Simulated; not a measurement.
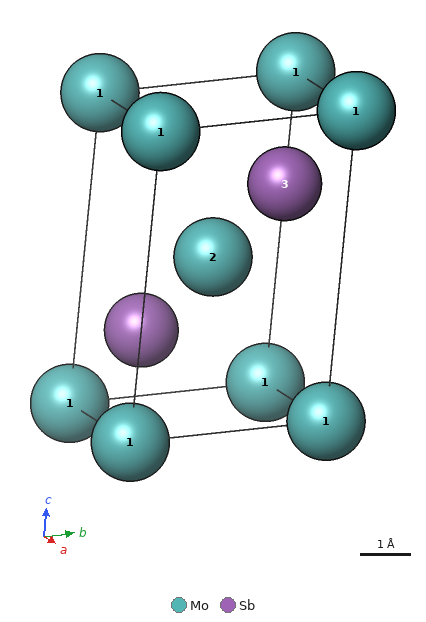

*The structure (spheres-only view of the reduced cell, seen slightly off an axis; atoms are numbered from 1 in the order of the input).*

## Single-point calculation of SbMo (part 1 of 2)

The run: single-point calculation of SbMo (4 atoms in the cell). Method and program: DFT, r2SCAN, plane waves, PAW, spin-polarised.

The structure is a generated one, with these elements put on the sites of a known structure type; it need not be a known phase. Figures and captions count atoms from 1; the log counts them from 0 in places.

## The program's output
```
basis.fft_grid_basis auto: the FFT boxes are laid along the combinations [[1, -1, 0], [0, 1, 0], [0, -1, 1]] of the cell's own vectors, 4.145, 7.180 and 4.145 Å long. The dense box has 32×54×32 points. Along the cell's own vectors, as sized, it would have 54×54×54, 2.85 times as many. Of the 24 symmetry operations that the crystal satisfies within crystal.symmetry.tolerance (time reversal apart; of a slab, those that keep its plane) the dense box along the cell's own vectors carries 24, and the one as laid loses 16 of those. basis.fft_grid_basis: typed keeps the cell's own vectors: state it where this run's energies or levels are differenced outside the engine with another run's, or held beside a run that keeps those vectors. Those combinations have planes normal to reciprocal vector 3, as the cell's own vectors have. Each planar average written beside output.write_density, output.write_potential has a row for each plane of the box: 32. The volumetric files lie along those combinations, not along the cell's own vectors: a cube or XSF file states them, and fields.json those of NumPy files.
Engine: dft, x86_64-unknown-linux-gnu
Pseudopotentials: kind: paw
Pseudopotential: Mo, paw, valence charge 14, recommended cutoff 500 eV (meta_gga), Mo.paw
Pseudopotential: Sb, paw, valence charge 15, recommended cutoff 500 eV (meta_gga), Sb.paw
Functional definition: r2SCAN
  parameter k0 = 0.174
  parameter k1 = 0.065
  parameter a1 = 4.9479
  exchange = r2scan_x(k0 = k0, k1 = k1, a1 = a1)
  correlation = r2scan_c
Crystal: 4 atoms, lattice volume = 100.729 Å³
Basis set: ecut = 500 eV, 2503 PW (Γ), FFT grids on a1−a2, a2, −a2+a3, exchange–correlation on 128×216×128 points (64 copies of the dense FFT grid, shifted against one another)
Bands: 38, of which v1, the nominal top of the filled ones, is band 29 counted from 1 (28 counted from 0)
Symmetry: 24 space group operations
Space group: Fm-3m (ITA 225), of the structure as read, at distance tolerance 4.7e-5 Å
Magnetic group: BNS 225.116 (UNI 1618), of the structure as read, at distance tolerance 4.7e-5 Å
k-points: 32 of 216
Non-local potential: Mo, projectors of the file, l = 0: 3, l = 1: 2, l = 2: 2, l = 3: 1
Non-local potential: Sb, projectors of the file, l = 0: 2, l = 1: 2, l = 2: 2, l = 3: 2
PAW form: soft (Blöchl's): semilocal exchange-correlation on the pseudo side does not see the compensation charge
PAW frozen core: Mo, regenerated for the run's functional (the file was generated under x = pbe(κ = 0.804, μ = 0.2195149727645171), c = pbe(β = 0.06672455060314922))
PAW frozen core: Sb, regenerated for the run's functional (the file was generated under x = pbe(κ = 0.804, μ = 0.2195149727645171), c = pbe(β = 0.06672455060314922))
PAW one-centre angular grid: Mo, 590 points (default); XC on 160 Gauss nodes
PAW one-centre angular grid: Sb, 590 points (default); XC on 160 Gauss nodes
Initial density: superposition of atomic densities (chi_scale 0.1, normalization cell)
Starting moments: Σ|m| = 5.2 μB on 2 of 4 sites
Initial wavefunctions: pseudopotential atomic-orbital guess
Functional: x = r2scan, c = r2scan; τ floored in thin density (d = 2e-4 eV/Å³)
SCF iter   1: F=—  HF=-22930.530249 eV  |F-HF|=—  |Δ(HF+E_count)|=         —  Δρ=2.55e-2 (↑2.32e-2 ↓2.55e-2)  dr2=3.03e0  dr2_τ=4.30e-2  dr2_m=1.19e-1  M=5.049 μB ∫|m|=5.397 μB  β_m=1.00  ethr=3.10e-3  ⟨swp⟩=6.5  Hψ=9632  notcnv=0
Mixer restart at iter 1: flushing history
preconditioner: auto → Kerker (q_TF=auto, 2.488 Å⁻¹)  [metal: Δε(μ)=0.016 eV  Ē_g=6.531 eV  σ=0.011 eV  W_gap=0.35  n_scr=28 (ndim 8)  ℏωp=17.4 eV  f_vac=0.000  D(μ)=6.97/eV (n_scr^D=66)]
spin=Collinear: Kerker preconditioning applied to the charge; magnetization (m = ρ↑ − ρ↓) channel mixes plain (no charge-response kernel on spin).
SCF iter   2: F=—  HF=-22930.804674 eV  |F-HF|=—  |Δ(HF+E_count)|=   2.74e-1  Δρ=1.89e-2 (↑1.34e-2 ↓1.89e-2)  dr2=1.37e0  dr2_τ=9.46e-3  dr2_m=4.44e-2  M=5.419 μB ∫|m|=5.837 μB  β_m=1.00  ethr=3.10e-3  ⟨swp⟩=2.6  Hψ=4545  notcnv=0  defer=133  κ⁻¹=1.0e0(r=1)
preconditioner: auto → Resta (q_TF=auto, 2.488 Å⁻¹)  ε∞=8.0  [insulator: Δε(μ)=0.030 eV  Ē_g=6.557 eV  σ=0.011 eV  W_gap=0.58  n_scr=28 (ndim 8)  ℏωp=17.4 eV  f_vac=0.000  D(μ)=2.23/eV (n_scr^D=16)  ε∞_Penn≈8.0]
spin=Collinear: Resta preconditioning applied to the charge; magnetization (m = ρ↑ − ρ↓) channel mixes plain (no charge-response kernel on spin).
SCF iter   3: F=—  HF=-22930.608888 eV  |F-HF|=—  |Δ(HF+E_count)|=   1.96e-1  Δρ=6.30e-3 (↑6.30e-3 ↓6.05e-3)  dr2=8.26e-2  dr2_τ=2.37e-3  dr2_m=1.01e-2  M=5.704 μB ∫|m|=6.233 μB  β_m=1.00  ethr=2.35e-3  ⟨swp⟩=2.2  Hψ=4553  notcnv=0  defer=133  κ⁻¹=7.3e-2(r=2)
SCF iter   4: F=—  HF=-22930.763874 eV  |F-HF|=—  |Δ(HF+E_count)|=         —  Δρ=4.74e-3 (↑4.74e-3 ↓4.74e-3)  dr2=2.50e-2  dr2_τ=1.58e-3  dr2_m=8.90e-3  M=5.823 μB ∫|m|=6.478 μB  β_m=1.00  ethr=1.42e-4  ⟨swp⟩=2.3  Hψ=3817  notcnv=0  defer=127
Mixer restart at iter 4: flushing history
SCF iter   5: F=—  HF=-22930.788593 eV  |F-HF|=—  |Δ(HF+E_count)|=   2.47e-2  Δρ=3.11e-3 (↑3.11e-3 ↓3.02e-3)  dr2=1.40e-2  dr2_τ=5.86e-4  dr2_m=2.27e-3  M=5.825 μB ∫|m|=6.583 μB  β_m=1.00  ethr=4.32e-5  ⟨swp⟩=2.2  Hψ=4643  notcnv=0  defer=127  κ⁻¹=1.0e0(r=1)
SCF iter   6: F=—  HF=-22930.803302 eV  |F-HF|=—  |Δ(HF+E_count)|=   1.47e-2  Δρ=1.51e-3 (↑1.24e-3 ↓1.51e-3)  dr2=4.32e-3  dr2_τ=1.04e-4  dr2_m=5.15e-5  M=5.817 μB ∫|m|=6.690 μB  β_m=1.00  ethr=2.41e-5  ⟨swp⟩=3.0  Hψ=5200  notcnv=0  defer=127  κ⁻¹=7.4e-2(r=2)
SCF iter   7: F=—  HF=-22930.805909 eV  |F-HF|=—  |Δ(HF+E_count)|=   2.61e-3  Δρ=7.98e-4 (↑5.51e-4 ↓7.98e-4)  dr2=1.11e-3  dr2_τ=2.51e-5  dr2_m=7.85e-5  M=5.804 μB ∫|m|=6.669 μB  β_m=1.00  ethr=7.44e-6  ⟨swp⟩=2.0  Hψ=4145  notcnv=0  defer=127  κ⁻¹=2.2e-2(r=3)
SCF iter   8: F=—  HF=-22930.808372 eV  |F-HF|=—  |Δ(HF+E_count)|=   2.46e-3  Δρ=2.96e-4 (↑2.20e-4 ↓2.96e-4)  dr2=1.72e-4  dr2_τ=2.46e-6  dr2_m=1.05e-5  M=5.790 μB ∫|m|=6.610 μB  β_m=1.00  ethr=1.91e-6  ⟨swp⟩=2.0  Hψ=4737  notcnv=0  defer=127  κ⁻¹=3.4e-3(r=4)
SCF iter   9: F=—  HF=-22930.808130 eV  |F-HF|=—  |Δ(HF+E_count)|=   2.42e-4  Δρ=1.74e-4 (↑1.74e-4 ↓1.72e-4)  dr2=4.70e-5  dr2_τ=1.84e-6  dr2_m=1.13e-5  M=5.788 μB ∫|m|=6.598 μB  β_m=1.00  ethr=2.96e-7  ⟨swp⟩=2.5  Hψ=3807  notcnv=0  defer=127  κ⁻¹=9.6e-4(r=5)
SCF iter  10: F=—  HF=-22930.808063 eV  |F-HF|=—  |Δ(HF+E_count)|=   6.65e-5  Δρ=9.94e-5 (↑9.94e-5 ↓7.91e-5)  dr2=7.12e-6  dr2_τ=5.74e-7  dr2_m=5.48e-6  M=5.791 μB ∫|m|=6.611 μB  β_m=1.00  ethr=8.10e-8  ⟨swp⟩=2.0  Hψ=4292  notcnv=0  defer=127  κ⁻¹=3.5e-4(r=6)
SCF iter  11: F=—  HF=-22930.808117 eV  |F-HF|=—  |Δ(HF+E_count)|=   5.37e-5  Δρ=3.45e-5 (↑3.43e-5 ↓3.45e-5)  dr2=1.49e-6  dr2_τ=3.07e-8  dr2_m=1.99e-8  M=5.795 μB ∫|m|=6.625 μB  β_m=1.00  ethr=1.23e-8  ⟨swp⟩=3.0  Hψ=4591  notcnv=0  defer=127  κ⁻¹=2.7e-5(r=7)
SCF iter  12: F=—  HF=-22930.808096 eV  |F-HF|=—  |Δ(HF+E_count)|=   2.09e-5  Δρ=1.91e-5 (↑1.91e-5 ↓1.50e-5)  dr2=6.17e-7  dr2_τ=1.32e-8  dr2_m=2.92e-8  M=5.794 μB ∫|m|=6.622 μB  β_m=1.00  ethr=2.57e-9  ⟨swp⟩=2.0  Hψ=4281  notcnv=0  defer=127  κ⁻¹=6.5e-6(r=8)
SCF iter  13: F=—  HF=-22930.808094 eV  |F-HF|=—  |Δ(HF+E_count)|=   1.68e-6  Δρ=9.99e-6 (↑9.46e-6 ↓9.99e-6)  dr2=2.77e-7  dr2_τ=2.90e-9  dr2_m=1.82e-8  M=5.794 μB ∫|m|=6.621 μB  β_m=1.00  ethr=1.06e-9  ⟨swp⟩=2.0  Hψ=3067  notcnv=0  defer=127  κ⁻¹=4.8e-6(r=8)
SCF iter  14: F=—  HF=-22930.808095 eV  |F-HF|=—  |Δ(HF+E_count)|=   6.82e-7  Δρ=5.25e-6 (↑5.25e-6 ↓3.14e-6)  dr2=4.57e-8  dr2_τ=6.29e-10  dr2_m=6.52e-9  M=5.794 μB ∫|m|=6.620 μB  β_m=1.00  ethr=4.78e-10  ⟨swp⟩=2.0  Hψ=4286  notcnv=0  defer=127  κ⁻¹=8.0e-6(r=8)
SCF iter  15: F=-22930.808095 eV  HF=-22930.808095 eV  |F-HF|=1.36e-8  |Δ(HF+E_count)|=   1.11e-8  Δρ=1.84e-6 (↑1.84e-6 ↓1.50e-6)  dr2=4.02e-9  dr2_τ=2.29e-10  dr2_m=1.59e-9  M=5.794 μB ∫|m|=6.620 μB  ethr=7.88e-11  ⟨swp⟩=12.7  Hψ=15414  notcnv=0
SCF 1 converged in 15 iterations: F = -22930.808095 eV  dr2 = 4.02e-9
  greatest PAW one-centre occupation: 0.998 electrons in one spin orbital (limit 2), on the Mo atom at site 1 (counted from 0), in its partial waves of l = 1
```

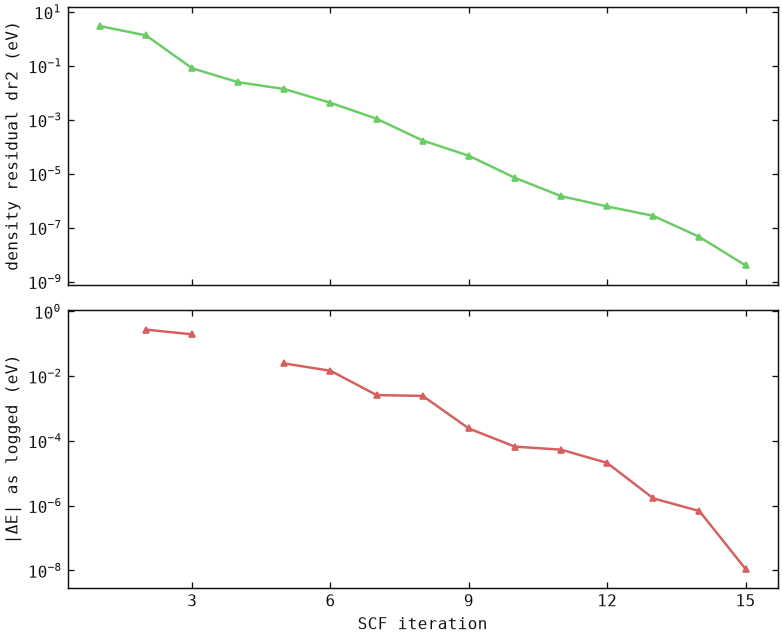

*Convergence of the self-consistent field: density residual dr2 and size of the energy change against the SCF iteration.*

The residual falls at every step.

```
this state was not tested for a lower state beside it, because the mixer in use, unlike msr1, does not test its closes by its own steps (another_mixer; see scf.mixing.algorithm and scf.lower_state_search)
SCF converged after 15 iterations
Magnetization: 5.7937 μB (31.8968 up, 26.1032 down)
Absolute magnetization: 6.6310 μB (∫|ρ↑−ρ↓|, with the PAW one-centre terms)
Spin contamination: 0.2607 ħ² per cell (⟨S²⟩ above its minimum at these occupations)
Per-site moments (μB) at R_I (Å): [(2.6284726937188334, 1.2090828966562497), (2.6284726937188334, 1.20908289665625), (-0.15675019233332035, 1.20908289665625), (-0.15675019233331985, 1.2090828966562497)]
Free energy (F): -22930.808095 eV
Harris-Foulkes:  -22930.808095 eV  (|F-HF|=1.36e-8)
Internal energy: -22930.807259 eV  (E = F + TS)
E sigma→0 (E₀):  -22930.807677 eV
Entropy (-TS):   -0.000835 eV (-0.209 meV/atom)
Fermi energy:    12.151975 eV
--- Per-component energies (eV) ---
  E_band       = -657.385544
  E_kinetic    = 1289.659829
  E_local      = -5258.501198  (includes V_loc(G=0)·N_el)
  E_nonlocal   = 1022.666998
  E_hartree    = 2133.748836
  E_xc         = -607.605315
  E_vxc        = -712.028736  (∫ρ·V_xc dr)
  E_paw        = -15645.799391  (= ΣΔE_a)
  E_vpaw       = -1314.538004  (= ΣTr[D̂ρ^β])
  E_aug_tail   = 0.000010  (compensation charges beyond the density's cutoff)
  E_vtau       = 47.860494  (kinetic-family band-sum trace: ∫τ·v_τ [+ j·A + Jᵃ·Aᵃ] dr)
  E_ewald      = -5865.546694
  E_core_change = 0.569667  (= ΣΔE_core)
  E_smearing   = -0.000835  (= −TS)
  E_closure    = 0.000000  (closes the sum)
  Σ components = -22930.808095   (vs F -22930.808095, Δ=0.00e0)
--- Forces (eV/Å), atoms counted from 1 ---
  atom   1  Mo     0.00000000     0.00000000     0.00000000
  atom   2  Mo     0.00000000    -0.00000000    -0.00000000
  atom   3  Sb     0.00000000     0.00000000     0.00000000
  atom   4  Sb    -0.00000000    -0.00000000     0.00000000
  max |Σ_I F_I| component: 9.99e-29 eV/Å
--- Stress (GPa, compression-positive) ---
       -6.486242      -0.009661      -0.009661
       -0.009661      -6.486242      -0.009661
       -0.009661      -0.009661      -6.486242
  P = ⅓ Tr σ = -6.4862 GPa (-64.862 kbar)
--- Band table (eV; the first three rows and the last of 64) ---
  k-point 0 ↑: bands = ["-51.7263", "-51.7250", "-25.2713", "-25.2548", "-25.2548", "-25.2470", "-25.2470", "-25.2452", "-17.4496", "-17.4496", "-17.4356", "-17.4356", "-17.4096", "-17.4091", "-17.4091", "-17.4056", "-17.4027", "-17.4027", "0.8586", "2.8355", "6.3569", "8.5680", "8.5680", "9.8584", "9.8584", "9.8632", "10.6077", "10.6077", "10.8160", "10.8160", "11.3638", "13.0148", "13.0148", "13.0218", "15.9582", "16.8220", "16.9836", "16.9836"]
  k-point 1 ↑: bands = ["-51.7260", "-51.7249", "-25.2687", "-25.2575", "-25.2554", "-25.2529", "-25.2487", "-25.2470", "-17.4480", "-17.4451", "-17.4400", "-17.4358", "-17.4094", "-17.4075", "-17.4071", "-17.4052", "-17.4031", "-17.4020", "1.1725", "2.8205", "6.7600", "8.5178", "8.7186", "9.3861", "9.6183", "9.7522", "9.9703", "10.5536", "10.7540", "10.8513", "11.3257", "12.3650", "13.3406", "13.9867", "14.2197", "15.6531", "16.7180", "18.4815"]
```

The run behind this (4 atoms in its input) needed 28 s (wall time) on one thread of Intel Xeon 6975P-C (Granite Rapids), with a peak memory of 0.84 GiB. The command was `dft run input.yaml --threads 1 --pin off --max-ram 2560MiB --backend cpu --events-out ev --progress --plain --runs-dir out`. The host was shared, so the time is rough. The program was a development build.
